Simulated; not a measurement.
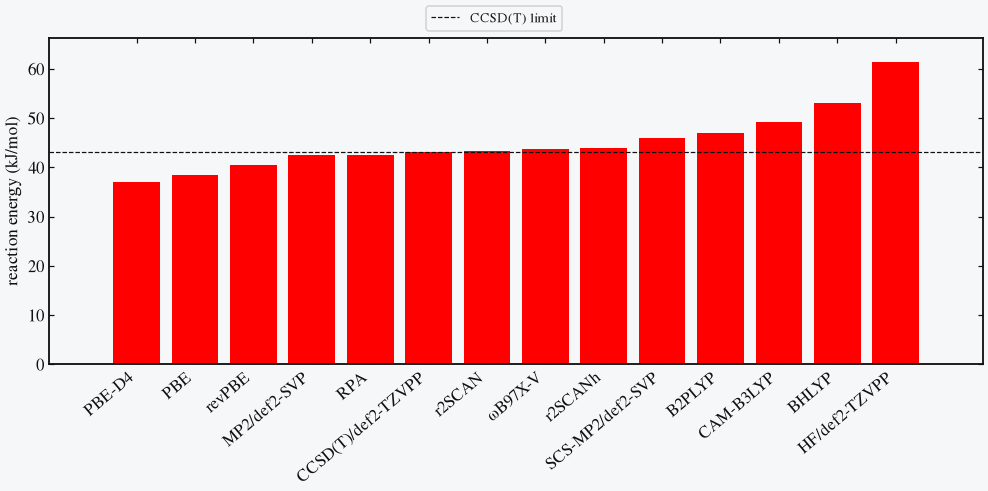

Electronic reaction energy of GeSi₂H₆O₂ ([SiH3][O][Ge][O][SiH3]) [singlet] + CH₇NSi (CN[SiH3]) → CH₉NSi₂ (CN([SiH3])[SiH3]) + GeSiH₄O₂ ([OH][Ge][O][SiH3]) [singlet] (SMILES in brackets) at several levels (functionals in def2-TZVPP unless a basis is named), isolated molecules at PBE0-D4 triple-zeta geometries, minima by their frequencies, no zero-point or thermal terms. The line is frozen-core CCSD(T) at the basis limit (MP2 extrapolated from triple and quadruple zeta, plus CCSD(T) less MP2 in a smaller set). RPA and B2PLYP hold a correlation term that converges slowly with the basis, so part of the distance to the limit is basis error. No dispersion term is added to PBE, revPBE, r2SCAN, r2SCANh, B2PLYP, CAM-B3LYP and BHLYP. The distance of MP2/def2-SVP, CCSD(T)/def2-TZVPP and SCS-MP2/def2-SVP to the limit includes basis error.

What range do the values span, the line included?

From 37.1 kJ/mol (PBE-D4) to 61.4 kJ/mol (HF/def2-TZVPP).

What do zero-point energy and temperature add?

Zero-point change −1.1 kJ/mol; at 298.15 K and 1 bar the CCSD(T) limit plus thermal terms gives an enthalpy of reaction of 41.4 and a free energy of 43.0 kJ/mol (harmonic PBE0-D4 modes, ideal gas).

Known limits of this run: no scalar relativity up to krypton; outer-core shells are correlated without core-valence functions, which makes the correlated values less sure; one conformer of each flexible molecule.
